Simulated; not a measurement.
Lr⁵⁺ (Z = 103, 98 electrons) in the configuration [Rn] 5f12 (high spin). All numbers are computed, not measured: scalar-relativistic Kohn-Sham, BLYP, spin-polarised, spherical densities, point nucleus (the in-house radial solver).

Wanted: the number of electrons inside radius r (solid) and the radial density 4πr²ρ (dashed).

The count levels off at 98 electrons. Half of them lie within 0.304 bohr, 90 % within 1.09 bohr and 99 % within 1.95 bohr. The radial density has minima at 0.0143, 0.0632, 0.176 and 0.490 bohr, where the count stands at 1.8, 10.7, 30.3 and 63.4; these part the shells that the density resolves.

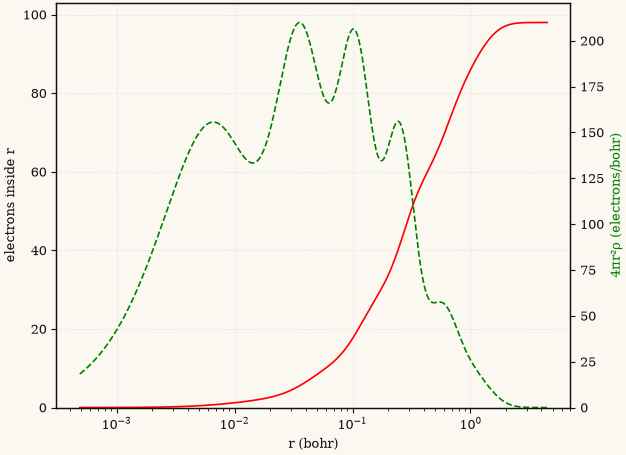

The run behind this took 0.5 s (wall time) on one thread (processor not recorded).
